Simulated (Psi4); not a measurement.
SiF₂: energy and gradient calculation

SiF₂, computed with r2SCAN/cc-pVDZ, RKS (Psi4 1.11).

The geometry comes from this level: PBE0-D4/def2-TZVP.

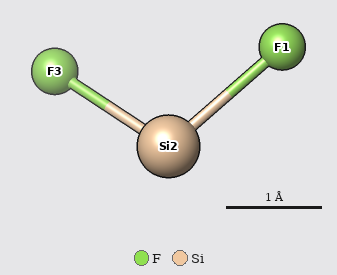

**Figure 1.** The structure as given in the input (ball-and-stick view, seen at a tilt; atoms are numbered from 1 in the order of the input). Bond lengths as drawn: F–Si 1.60 Å.

Summary

| quantity | value |
| --- | --- |
| outcome | converged |
| total energy | −489.145762 hartree |
| basis functions | 46 |
| largest force | 2.404 eV/Å |
| HOMO | −7.19 eV |
| LUMO | −2.73 eV |
| dipole moment | 0.94 D |
| hardware | 1 thread of Intel Xeon (Sapphire Rapids), 16 GiB of memory available, shared host |
| wall time | 5.1 s |
| peak memory | 0.4 GiB |

The input (f2si.inp)
```
memory 1.6 GB

molecule geom {
  0 1
  F      0.166300     1.246800     0.229400
  Si    -0.594900    -0.046400    -0.330100
  F      0.428600    -1.200400     0.100700
  symmetry c1
}

set globals {
  basis cc-pVDZ
  scf_type df
  guess gwh
}

E, wfn = gradient('r2scan', return_wfn=True)
print_variables()
```

Command:
```bash
psi4 -i f2si.inp -o f2si.out -n 1
```

What the program printed
```
Psi4 1.11 release

gradient() will perform analytic gradient computation.

   => Loading Basis Set <=

    Name: CC-PVDZ
    Role: ORBITAL
    Keyword: BASIS

         ---------------------------------------------------------
                                   SCF
                              RKS Reference
                        1 Threads,   1525 MiB Core
         ---------------------------------------------------------

  ==> Geometry <==

    Molecular point group: c1
    Full point group: Cs

    Geometry (in Angstrom), charge = 0, multiplicity = 1:

       Center              X                  Y                   Z               Mass
    ------------   -----------------  -----------------  -----------------  -----------------
         F            0.348502005068     1.259061025814    -0.000000000000    18.998403162730
         SI          -0.587743930103    -0.040275527538    -0.000000000000    27.976926534650
         F            0.517005933302    -1.199751542515     0.000000000000    18.998403162730

  Running in c1 symmetry.

  Rotational constants: A =      0.99991  B =      0.29216  C =      0.22610 [cm^-1]
  Rotational constants: A =  29976.59901  B =   8758.79539  C =   6778.26833 [MHz]
  Nuclear repulsion =  100.658413605206476

  Charge       = 0
  Multiplicity = 1
  Electrons    = 32
  Nalpha       = 16
  Nbeta        = 16

  ==> Algorithm <==

  SCF Algorithm Type is DF.
  DIIS enabled.
  MOM disabled.
  Fractional occupation disabled.
  Guess Type is GWH.
  Energy threshold   = 1.00e-08
  Density threshold  = 1.00e-08
  Integral threshold = 1.00e-12

  ==> Primary Basis <==

  Basis Set: CC-PVDZ
    Blend: CC-PVDZ
    Number of shells: 20
    Number of basis functions: 46
    Number of Cartesian functions: 49
    Spherical Harmonics?: true
    Max angular momentum: 2

  ==> DFT Potential <==

   => LibXC <=

    Version 7.1.2

   => Composite Functional: R2SCAN <=

    r2SCAN Meta-GGA XC Functional  (0.1021/acs.jpclett.0c02405)

    Deriv               =              1
    GGA                 =           TRUE
    Meta                =           TRUE

    Exchange Hybrid     =          FALSE
    MP2 Hybrid          =          FALSE

   => Exchange Functionals <=

    1.0000   XC_MGGA_X_R2SCAN

   => Correlation Functionals <=

    1.0000   XC_MGGA_C_R2SCAN

   => LibXC Density Thresholds  <==

    XC_MGGA_C_R2SCAN:  1.00E-15
    XC_MGGA_X_R2SCAN:  1.00E-11

   => Molecular Quadrature <=

    Radial Scheme          =       TREUTLER
    Pruning Scheme         =           NONE
    Nuclear Scheme         =       TREUTLER

    Blocking Scheme        =         OCTREE
    BS radius alpha        =              1
    Pruning alpha          =              1
    Radial Points          =             75
    Spherical Points       =            302
    Total Points           =          65160
    Total Blocks           =            548
    Max Points             =            254
    Max Functions          =             46
    Weights Tolerance      =       1.00E-15

   => Loading Basis Set <=

    Name: (CC-PVDZ AUX)
    Role: JKFIT
    Keyword: DF_BASIS_SCF

  ==> Integral Setup <==

  DFHelper Memory: AOs need 0.005 GiB; user supplied 0.928 GiB.
  SCF_SUBTYPE=INCORE selected. In-core MEM_DF algorithm will be used.
  Using in-core AOs.

  ==> MemDFJK: Density-Fitted J/K Matrices <==

    J tasked:                   Yes
    K tasked:                    No
    wK tasked:                   No
    Memory [MiB]:               950
    Algorithm:                 Core
    Schwarz Cutoff:           1E-12
    Mask sparsity (%):       0.0000
    Fitting Condition:        1E-10

   => Auxiliary Basis Set <=

  Basis Set: (CC-PVDZ AUX)
    Blend: CC-PVDZ-JKFIT
    Number of shells: 84
    Number of basis functions: 252
    Number of Cartesian functions: 292
    Spherical Harmonics?: true
    Max angular momentum: 3

  Cached 100.0% of DFT collocation blocks in 0.190 [GiB].

  Minimum eigenvalue in the overlap matrix is 4.4053940685E-02.
  Reciprocal condition number of the overlap matrix is 1.5311799590E-02.
    Using symmetric orthogonalization.

  ==> Pre-Iterations <==

  SCF Guess: Generalized Wolfsberg-Helmholtz applied to core Hamiltonian.

   -------------------------------------------------------
    Irrep   Nso     Nmo     Nalpha   Nbeta   Ndocc  Nsocc
   -------------------------------------------------------
     A         46      46      16      16      16       0
   -------------------------------------------------------
    Total      46      46      16      16      16       0
   -------------------------------------------------------

  ==> Iterations <==

                           Total Energy        Delta E     RMS |[F,P]|

   @DF-RKS iter   1:  -488.33794082562338   -4.88338e+02   7.37060e-02 ADIIS/DIIS
   @DF-RKS iter   2:  -488.87291668283734   -5.34976e-01   2.03276e-02 ADIIS/DIIS
   @DF-RKS iter   3:  -488.69695781946905    1.75959e-01   2.50464e-02 ADIIS/DIIS
   @DF-RKS iter   4:  -489.14531371279003   -4.48356e-01   7.84213e-04 ADIIS/DIIS
   @DF-RKS iter   5:  -489.14567128369447   -3.57571e-04   3.33336e-04 ADIIS/DIIS
   @DF-RKS iter   6:  -489.14574162913857   -7.03454e-05   1.67087e-04 ADIIS/DIIS
   @DF-RKS iter   7:  -489.14576200674168   -2.03776e-05   1.72792e-05 DIIS
   @DF-RKS iter   8:  -489.14576233156288   -3.24821e-07   8.42310e-07 DIIS
   @DF-RKS iter   9:  -489.14576233218980   -6.26926e-10   1.79031e-07 DIIS
   @DF-RKS iter  10:  -489.14576233222692   -3.71188e-11   2.55282e-08 DIIS
   @DF-RKS iter  11:  -489.14576233222755   -6.25278e-13   4.16240e-09 DIIS
  Energy and wave function converged.

  ==> Post-Iterations <==

   Electrons on quadrature grid:
      Ntotal   =   31.9999916472 ; deviation = -8.353e-06

    Orbital Energies [Eh]
    ---------------------

    Doubly Occupied:

       1A    -65.929675     2A    -24.511561     3A    -24.511552
       4A     -5.287588     5A     -3.631822     6A     -3.630532
       7A     -3.625887     8A     -1.175448     9A     -1.153583
      10A     -0.522681    11A     -0.453696    12A     -0.426228
      13A     -0.424631    14A     -0.394174    15A     -0.375482
      16A     -0.264365

    Virtual:

      17A     -0.100373    18A      0.012372    19A      0.051767
      20A      0.270348    21A      0.305378    22A      0.348992
      23A      0.356361    24A      0.383063    25A      0.388450
      26A      0.436063    27A      0.516809    28A      0.683525
      29A      1.176259    30A      1.206201    31A      1.207630
      32A      1.264014    33A      1.293276    34A      1.313741
      35A      2.124389    36A      2.236094    37A      3.507974
      38A      3.526663    39A      3.531208    40A      3.536214
      41A      3.542874    42A      3.590121    43A      3.603611
      44A      3.687264    45A      3.830107    46A      3.837052

    Final Occupation by Irrep:
              A
    DOCC [    16 ]
    NA   [    16 ]
    NB   [    16 ]

  @DF-RKS Final Energy:  -489.14576233222755

   => Energetics <=

    Nuclear Repulsion Energy =            100.6584136052064764
    One-Electron Energy =                -880.2103151139905322
    Two-Electron Energy =                 332.1979248934395628
    DFT Exchange-Correlation Energy =     -41.7917857168830125
    Empirical Dispersion Energy =           0.0000000000000000
    VV10 Nonlocal Energy =                  0.0000000000000000
    Total Energy =                       -489.1457623322275481

Computation Completed

Properties will be evaluated at   0.000000,   0.000000,   0.000000 [a0]

Properties computed using the SCF density matrix

 Multipole Moments:

 ------------------------------------------------------------------------------------
     Multipole            Electronic (a.u.)      Nuclear  (a.u.)        Total (a.u.)
 ------------------------------------------------------------------------------------

 L = 1.  Multiply by 2.5417464519 to convert [e a0] to [Debye]
 Dipole X            :          0.4605863           -0.8292942           -0.3687079
 Dipole Y            :          0.0315723           -0.0568279           -0.0252556
 Dipole Z            :         -0.0000000           -0.0000000           -0.0000000
 Magnitude           :                                                    0.3695719

 ------------------------------------------------------------------------------------

	total time  =          2 seconds =       0.03 minutes

         ------------------------------------------------------------
                                   SCF GRAD
         ------------------------------------------------------------

  ==> Geometry <==

    Molecular point group: c1
    Full point group: Cs

    Geometry (in Angstrom), charge = 0, multiplicity = 1:

       Center              X                  Y                   Z               Mass
    ------------   -----------------  -----------------  -----------------  -----------------
         F            0.348502005068     1.259061025814    -0.000000000000    18.998403162730
         SI          -0.587743930103    -0.040275527538    -0.000000000000    27.976926534650
         F            0.517005933302    -1.199751542515     0.000000000000    18.998403162730

  Nuclear repulsion =  100.658413605206476

  ==> Basis Set <==

  Basis Set: CC-PVDZ
    Blend: CC-PVDZ
    Number of shells: 20
    Number of basis functions: 46
    Number of Cartesian functions: 49
    Spherical Harmonics?: true
    Max angular momentum: 2

  ==> DFJKGrad: Density-Fitted SCF Gradients <==

    Gradient:                    1
    J tasked:                  Yes
    K tasked:                   No
    wK tasked:                  No
    Integrals threads:           1
    Memory [MiB]:             1144
    Schwarz Cutoff:          1E-12
    Fitting Condition:       1E-10

   => Auxiliary Basis Set <=

  Basis Set: (CC-PVDZ AUX)
    Blend: CC-PVDZ-JKFIT
    Number of shells: 84
    Number of basis functions: 252
    Number of Cartesian functions: 292
    Spherical Harmonics?: true
    Max angular momentum: 3

  ==> DFT Potential <==

   => LibXC <=

    Version 7.1.2

   => Composite Functional: R2SCAN <=

    r2SCAN Meta-GGA XC Functional  (0.1021/acs.jpclett.0c02405)

    Deriv               =              1
    GGA                 =           TRUE
    Meta                =           TRUE

    Exchange Hybrid     =          FALSE
    MP2 Hybrid          =          FALSE

   => Exchange Functionals <=

    1.0000   XC_MGGA_X_R2SCAN

   => Correlation Functionals <=

    1.0000   XC_MGGA_C_R2SCAN

   => LibXC Density Thresholds  <==

    XC_MGGA_C_R2SCAN:  1.00E-15
    XC_MGGA_X_R2SCAN:  1.00E-11

   => Molecular Quadrature <=

    Radial Scheme          =       TREUTLER
    Pruning Scheme         =           NONE
    Nuclear Scheme         =       TREUTLER

    Blocking Scheme        =         OCTREE
    BS radius alpha        =              1
    Pruning alpha          =              1
    Radial Points          =             75
    Spherical Points       =            302
    Total Points           =          65160
    Total Blocks           =            548
    Max Points             =            254
    Max Functions          =             46
    Weights Tolerance      =       1.00E-15

  -Total Gradient:
     Atom            X                  Y                   Z
    ------   -----------------  -----------------  -----------------
       1       -0.021533683149    -0.029640299023     0.000000000000
       2        0.046637587166     0.003200340397    -0.000000000000
       3       -0.025371760711     0.026421481714    -0.000000000000

	total time  =          1 seconds =       0.02 minutes

  Variable Map:
  ----------------------------------------------------------------------------
  "CURRENT ENERGY"              =>    -489.145762332228
  "CURRENT REFERENCE ENERGY"    =>    -489.145762332228
  "DD SOLVATION ENERGY"         =>       0.000000000000
  "DFT FUNCTIONAL TOTAL ENERGY" =>    -489.145762332228
  "DFT TOTAL ENERGY"            =>    -489.145762332228
  "DFT VV10 ENERGY"             =>       0.000000000000
  "DFT XC ENERGY"               =>     -41.791785716883
  "GRID ELECTRONS ALPHA"        =>      15.999995823591
  "GRID ELECTRONS BETA"         =>      15.999995823591
  "GRID ELECTRONS TOTAL"        =>      31.999991647182
  "NUCLEAR REPULSION ENERGY"    =>     100.658413605206
  "ONE-ELECTRON ENERGY"         =>    -880.210315113991
  "PCM POLARIZATION ENERGY"     =>       0.000000000000
  "PE ENERGY"                   =>       0.000000000000
  "SCF ITERATION ENERGY"        =>    -489.145762332228
  "SCF ITERATIONS"              =>      11.000000000000
  "SCF TOTAL ENERGY"            =>    -489.145762332228
  "TWO-ELECTRON ENERGY"         =>     332.197924893440
  "XC GRID RADIAL POINTS"       =>      75.000000000000
  "XC GRID SPHERICAL POINTS"    =>     302.000000000000
  "XC GRID TOTAL POINTS"        =>   65160.000000000000

  Array Variable Map:
  ----------------------------------------------------------------------------
  "CURRENT DIPOLE"              =>      -0.368707894391 ... -0.000000000000 1 by 3
  "CURRENT GRADIENT"            =>      -0.021533683149 ... -0.000000000000 3 by 3
  "DFT TOTAL GRADIENT"          =>      -0.021533683149 ... -0.000000000000 3 by 3
  "SCF DIPOLE"                  =>      -0.368707894391 ... -0.000000000000 1 by 3
  "SCF TOTAL ENERGIES"          =>    -488.337940825623 ... -489.145762332228 1 by 11
  "SCF TOTAL GRADIENT"          =>      -0.021533683149 ... -0.000000000000 3 by 3

    Psi4 run time: 0:00:03.66
```

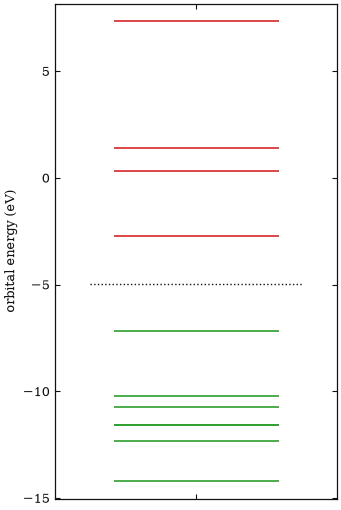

**Figure 2.** Orbital energies near the frontier; the dotted line parts filled from empty levels, and levels within 0.02 eV of each other stand side by side. Highest filled −7.19 eV, lowest empty −2.73 eV, 4.46 eV apart.
